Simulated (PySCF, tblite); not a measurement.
# C₃H₁₁GeNO: a rotation path, then NMR shifts on frames

How do NMR shifts of C₃H₁₁GeNO (`CC(C)[O][GeH2][NH2]`) change as the atoms move?

Programs: tblite 0.8.0 and PySCF 2.14.0, with density-fitted response routines of our own. Each step states its level of theory. These are calculated values for one molecule in the gas phase, unless marked as measured. Atoms are numbered from 0 throughout.

**1. The molecule as given**

17 atoms, charge 0, multiplicity 1; geometry from: GFN2-xTB.

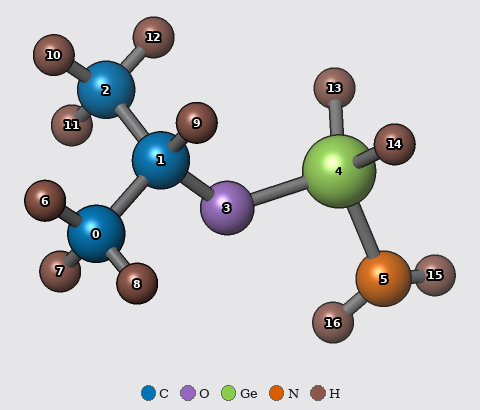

As it starts; carbon blue, oxygen purple, germanium green, nitrogen orange, hydrogen brown, atoms numbered.

**2. A band between two rotamers with GFN2-xTB**

What the job is given:

```
{"job": {"kind": "neb", "xc": "GFN2-xTB", "basis": "xTB", "atoms": [2, 1, 3, 4], "turn": 120}, "charge": 0, "multiplicity": 1}
C     -1.626942    -1.441173    -0.170491
C     -0.953940    -0.132472     0.231612
C     -1.563289     1.053945    -0.508844
O      0.422383    -0.255105    -0.067118
Ge     1.762286     0.597177     0.653492
N      3.130580    -0.358351    -0.022037
H     -2.686376    -1.409269     0.069621
H     -1.503281    -1.604561    -1.238149
H     -1.165036    -2.268668     0.361655
H     -1.089583     0.018906     1.312780
H     -2.627616     1.121475    -0.299756
H     -1.413629     0.934823    -1.579148
H     -1.079386     1.975809    -0.191539
H      1.732145     2.073658     0.286003
H      1.723096     0.457077     2.155590
H      4.029968     0.087210    -0.122326
H      2.901622    -0.838453    -0.881254
```

Method: GFN2-xTB climbing-image nudged elastic band, gas phase.

Command:

```
> OMP_NUM_THREADS=1 python probes_run.py task.json out
```

One launch serves the whole session: the jobs run in the order shown.

What it wrote:

```text
image   E - E0 / eV
  0      -0.0000
  1       0.0051
  2       0.0109
  3       0.0132
  4       0.0104
  5       0.0065
  6       0.0045
  7       0.0004
  8      -0.0117
```

The final band, with the dihedral C2–C1–O3–Ge4:

| image | dihedral (°) | energy (eV) | energy (kcal/mol) |
| --- | --- | --- | --- |
| 0 | 83 | 0.000 | 0.0 |
| 1 | 97 | 0.005 | 0.1 |
| 2 | 111 | 0.011 | 0.3 |
| 3 | 125 | 0.013 | 0.3 |
| 4 | 139 | 0.010 | 0.2 |
| 5 | 152 | 0.007 | 0.2 |
| 6 | 164 | 0.005 | 0.1 |
| 7 | 177 | 0.000 | 0.0 |
| 8 | 189 | -0.012 | -0.3 |

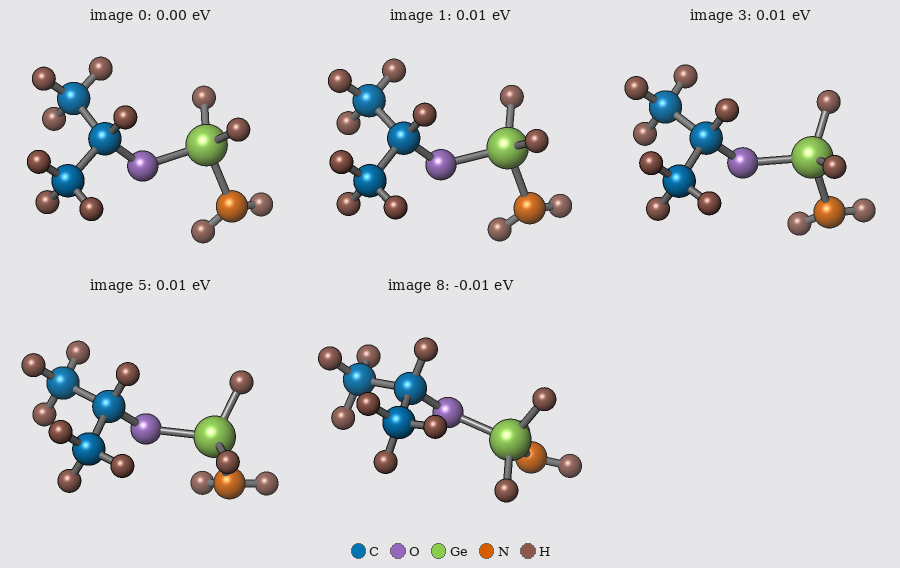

Images along the band.

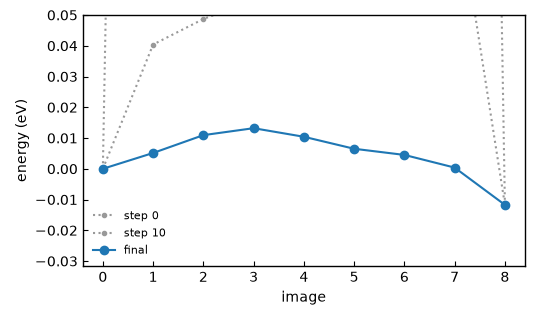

Energy along the band, early and final.

**3. Nuclear shieldings: image 0, PBE0/pcSseg-1**

What the job is given:

```
{"job": {"kind": "nmr", "xc": "PBE0", "basis": "pcSseg-1", "pop": false}, "charge": 0, "multiplicity": 1}
C     -1.626900    -1.441200    -0.170500
C     -0.953900    -0.132500     0.231600
C     -1.563300     1.053900    -0.508800
O      0.422400    -0.255100    -0.067100
Ge     1.762300     0.597200     0.653500
N      3.130600    -0.358400    -0.022000
H     -2.686400    -1.409300     0.069600
H     -1.503300    -1.604600    -1.238100
H     -1.165000    -2.268700     0.361700
H     -1.089600     0.018900     1.312800
H     -2.627600     1.121500    -0.299800
H     -1.413600     0.934800    -1.579100
H     -1.079400     1.975800    -0.191500
H      1.732100     2.073700     0.286000
H      1.723100     0.457100     2.155600
H      4.030000     0.087200    -0.122300
H      2.901600    -0.838500    -0.881300
```

Level: GIAO PBE0/pcSseg-1 NMR shielding, non-relativistic, gas phase.

What it wrote:

```text
coarse grid: 60448 points
cycle   1  E = -2326.9646651570  dE = -1.326e-01  |g| = 1.179e+00  |ddm| = 3.581e+00
cycle   2  E = -2326.6944037681  dE =  2.703e-01  |g| = 1.651e+00  |ddm| = 1.892e+00
cycle   3  E = -2327.1234007070  dE = -4.290e-01  |g| = 2.750e-01  |ddm| = 1.447e+00
cycle   4  E = -2327.1361324968  dE = -1.273e-02  |g| = 7.807e-02  |ddm| = 2.282e-01
cycle   5  E = -2327.1369859746  dE = -8.535e-04  |g| = 2.003e-02  |ddm| = 6.477e-02
cycle   6  E = -2327.1370667733  dE = -8.080e-05  |g| = 5.563e-03  |ddm| = 1.765e-02
cycle   7  E = -2327.1370725040  dE = -5.731e-06  |g| = 8.785e-04  |ddm| = 4.374e-03
final grid: 127960 points
cycle   8  E = -2327.1370552343  dE = -3.107e-08  |g| = 9.486e-04  |ddm| = 2.068e-03
cycle   9  E = -2327.1370551452  dE =  8.915e-08  |g| = 1.206e-03  |ddm| = 1.745e-03
cycle  10  E = -2327.1370554150  dE = -2.698e-07  |g| = 1.185e-04  |ddm| = 9.138e-04
cycle  11  E = -2327.1370554178  dE = -2.799e-09  |g| = 3.772e-05  |ddm| = 1.147e-04
cycle  12  E = -2327.1370554180  dE = -2.046e-10  |g| = 4.196e-06  |ddm| = 2.708e-05
converged SCF energy = -2327.1370554180

GIAO shielding tensors (ppm)
atom      isotropic    diamagn.    paramagn.     s11        s22        s33       span
  0 C      158.412     247.731     -89.320    138.920    150.086    186.228     47.308
  1 C      115.313     240.823    -125.511     85.604    103.128    157.207     71.603
  2 C      159.837     249.492     -89.655    142.884    151.610    185.017     42.133
  3 O      280.099     406.965    -126.866    247.766    263.509    329.022     81.256
  4 Ge    1330.779    2757.208   -1426.429   1261.270   1317.155   1413.912    152.642
  5 N      268.470     318.874     -50.404    209.713    269.875    325.822    116.109
  6 H       30.786      29.592       1.193     26.582     28.350     37.425     10.842
  7 H       30.471      30.712      -0.241     27.839     28.774     34.801      6.962
  8 H       30.127      30.366      -0.239     26.020     28.419     35.941      9.921
  9 H       27.647      31.996      -4.349     24.065     27.202     31.676      7.611
 10 H       30.724      30.193       0.531     26.497     28.313     37.363     10.866
 11 H       30.565      31.306      -0.741     28.212     28.530     34.953      6.741
 12 H       30.218      31.564      -1.345     25.560     29.736     35.359      9.799
 13 H       25.900      29.862      -3.962     19.073     21.496     37.131     18.058
 14 H       26.469      29.494      -3.024     20.194     21.100     38.114     17.921
 15 H       32.205      29.151       3.054     23.578     26.857     46.180     22.601
 16 H       31.804      33.330      -1.526     22.693     29.507     43.212     20.520
```

Run time: 1.8 min. Hardware: 1 thread, shared host.

The references, computed at this level on geometries of the same kind, shield at (ppm): ¹H TMS 31.72, ¹³C TMS 186.9, ¹⁵N NH3 267.7, ¹⁷O H2O 336.1, ⁷³Ge GeMe4 1331. Their shielding less the atom's gives the shift. The references are single molecules in the gas phase, so shifts against H2O, NH3, PH3, H3PO4 or CFCl3 are not on the usual liquid scales and can be off by tens of ppm. Each atom is listed at this fixed geometry, with no averaging over motion; a spectrum would average atoms that exchange fast.

| atoms | environment | σ (ppm) | δ (ppm) |
| --- | --- | --- | --- |
| C1 | sp3 CH bonded to O | 115.3 | 71.6 |
| C0 | methyl carbon | 158.4 | 28.5 |
| C2 | methyl carbon | 159.8 | 27.1 |
| H13 | hydrogen on a germanium bonded to N, O | 25.90 | 5.82 |
| H14 | hydrogen on a germanium bonded to N, O | 26.47 | 5.25 |
| H9 | hydrogen on an sp3 CH bonded to O | 27.65 | 4.07 |
| H8 | hydrogen on a methyl carbon | 30.13 | 1.59 |
| H12 | hydrogen on a methyl carbon | 30.22 | 1.50 |
| H7 | hydrogen on a methyl carbon | 30.47 | 1.25 |
| H11 | hydrogen on a methyl carbon | 30.57 | 1.15 |
| H10 | hydrogen on a methyl carbon | 30.72 | 0.99 |
| H6 | hydrogen on a methyl carbon | 30.79 | 0.93 |
| H16 | hydrogen on a nitrogen bonded to Ge | 31.80 | -0.09 |
| H15 | hydrogen on a nitrogen bonded to Ge | 32.20 | -0.49 |
| O3 | oxygen bonded to C, Ge | 280.1 | 56.0 |
| Ge4 | germanium bonded to N, O, 2 H | 1331 | 0 |
| N5 | nitrogen bonded to Ge, 2 H | 268.5 | -0.7 |

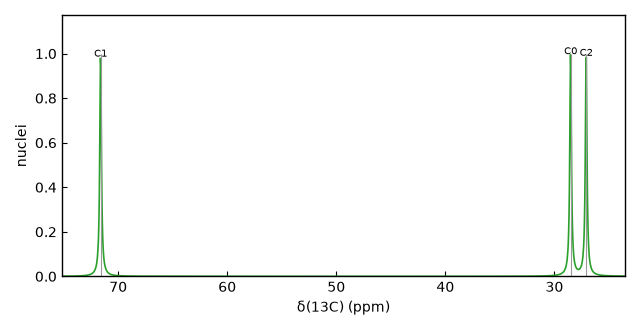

¹³C lines at the computed shifts, without couplings. Lines are broadened to a width of 0.18 ppm (Lorentzian).

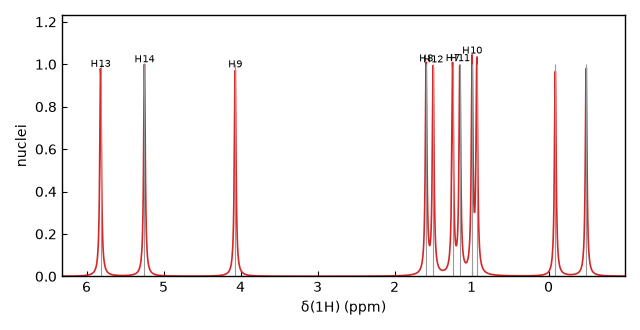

¹H lines at the computed shifts, without couplings. Lines are broadened to a width of 0.03 ppm (Lorentzian).

Orbitals, density, ELF and potential are computed afterwards from the orbital file.

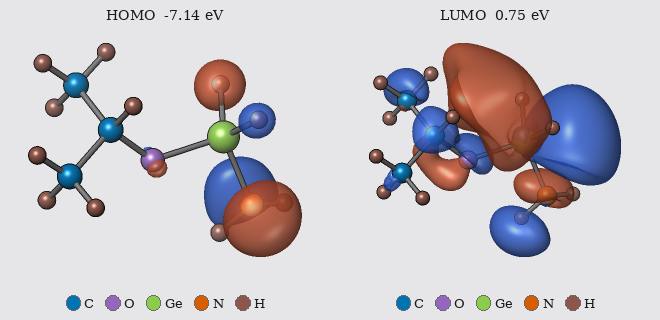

PBE0/pcSseg-1 orbitals near the gap, drawn at the value that encloses 70 % of each; the two colours are the two signs.

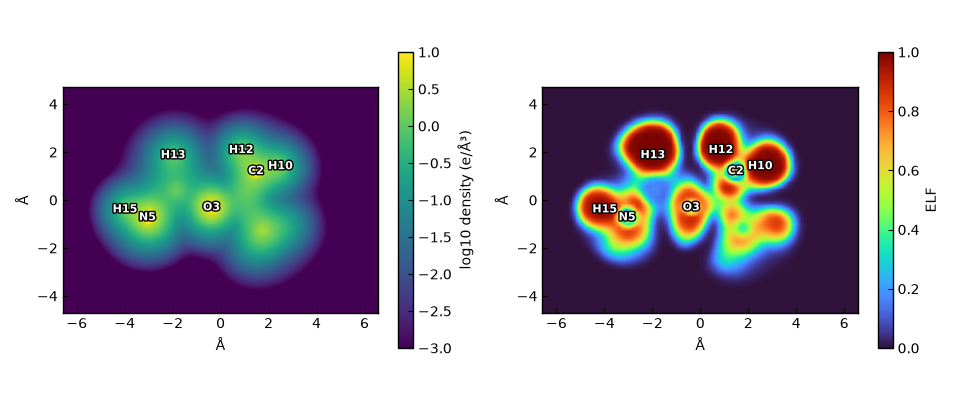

Density (left) and ELF (right) in a plane through or near 7 of the atoms.

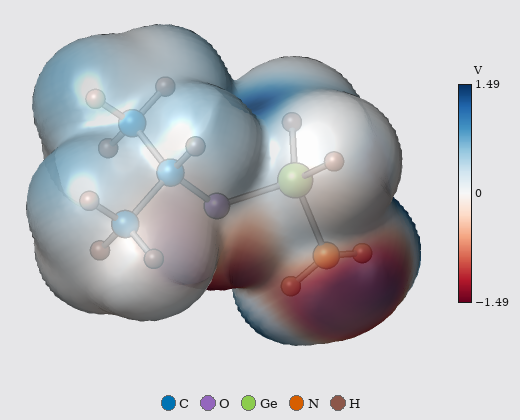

Electrostatic potential on the surface of density 0.002 e/bohr³; red is low, blue high. It runs from -1.49 V near N5 to 1.48 V near H15.

**4. Shielding tensors: image 1, PBE0/pcSseg-1**

What the job is given:

```
{"job": {"kind": "nmr", "xc": "PBE0", "basis": "pcSseg-1", "pop": false}, "charge": 0, "multiplicity": 1}
C     -1.594800    -1.419300    -0.099100
C     -0.952900    -0.068200     0.200500
C     -1.609300     1.047600    -0.606900
O      0.420500    -0.161600    -0.126300
Ge     1.778900     0.526700     0.723500
N      3.126500    -0.352800    -0.083900
H     -2.648400    -1.403800     0.165800
H     -1.492700    -1.646200    -1.157400
H     -1.093100    -2.197400     0.470600
H     -1.073200     0.152400     1.271400
H     -2.669500     1.106600    -0.375100
H     -1.485300     0.852300    -1.669100
H     -1.139600     2.000700    -0.371700
H      1.792400     2.043100     0.591700
H      1.719500     0.157600     2.185900
H      4.032400     0.088500    -0.135200
H      2.881700    -0.714200    -0.994600
```

Level: GIAO PBE0/pcSseg-1 NMR shielding, non-relativistic, gas phase.

What it wrote:

```text
coarse grid: 60448 points
cycle   1  E = -2326.9643911685  dE = -1.352e-01  |g| = 1.179e+00  |ddm| = 3.582e+00
cycle   2  E = -2326.6946036586  dE =  2.698e-01  |g| = 1.651e+00  |ddm| = 1.885e+00
cycle   3  E = -2327.1234008168  dE = -4.288e-01  |g| = 2.744e-01  |ddm| = 1.439e+00
cycle   4  E = -2327.1360560410  dE = -1.266e-02  |g| = 7.809e-02  |ddm| = 2.263e-01
cycle   5  E = -2327.1369107071  dE = -8.547e-04  |g| = 2.006e-02  |ddm| = 6.446e-02
cycle   6  E = -2327.1369917701  dE = -8.106e-05  |g| = 5.540e-03  |ddm| = 1.768e-02
cycle   7  E = -2327.1369974446  dE = -5.675e-06  |g| = 8.850e-04  |ddm| = 4.377e-03
final grid: 127960 points
cycle   8  E = -2327.1369929891  dE = -3.343e-08  |g| = 9.472e-04  |ddm| = 2.046e-03
cycle   9  E = -2327.1369928993  dE =  8.982e-08  |g| = 1.201e-03  |ddm| = 1.734e-03
cycle  10  E = -2327.1369931698  dE = -2.705e-07  |g| = 1.143e-04  |ddm| = 9.083e-04
cycle  11  E = -2327.1369931725  dE = -2.658e-09  |g| = 3.645e-05  |ddm| = 1.125e-04
cycle  12  E = -2327.1369931726  dE = -1.883e-10  |g| = 4.081e-06  |ddm| = 2.553e-05
converged SCF energy = -2327.1369931726

GIAO shielding tensors (ppm)
atom      isotropic    diamagn.    paramagn.     s11        s22        s33       span
  0 C      158.494     247.784     -89.290    139.168    150.221    186.094     46.926
  1 C      115.519     240.813    -125.293     85.245    103.967    157.346     72.101
  2 C      159.729     248.753     -89.025    142.195    151.458    185.534     43.339
  3 O      284.140     407.052    -122.912    250.456    267.114    334.850     84.394
  4 Ge    1328.682    2757.145   -1428.463   1257.174   1312.427   1416.444    159.269
  5 N      268.365     318.940     -50.575    209.191    270.143    325.762    116.571
  6 H       30.785      29.691       1.094     26.579     28.299     37.477     10.897
  7 H       30.464      30.748      -0.284     27.880     28.707     34.804      6.924
  8 H       30.159      30.540      -0.381     25.992     28.634     35.852      9.860
  9 H       27.722      32.139      -4.417     23.959     27.507     31.698      7.740
 10 H       30.739      30.028       0.712     26.512     28.291     37.416     10.904
 11 H       30.523      31.057      -0.534     28.047     28.589     34.932      6.885
 12 H       30.220      31.239      -1.019     25.742     29.382     35.538      9.796
 13 H       25.933      29.741      -3.808     19.211     21.286     37.302     18.091
 14 H       26.462      29.534      -3.072     20.237     21.096     38.052     17.816
 15 H       32.183      29.126       3.057     23.570     26.821     46.157     22.587
 16 H       31.815      33.429      -1.614     22.688     29.552     43.204     20.516
```

Wall time 77 s (1 thread, shared host).

In short: δ C1 71.4, C0 28.4, C2 27.2, O3 51.9, H13 5.78, H14 5.26 ppm.

[end of part 1 of 2]
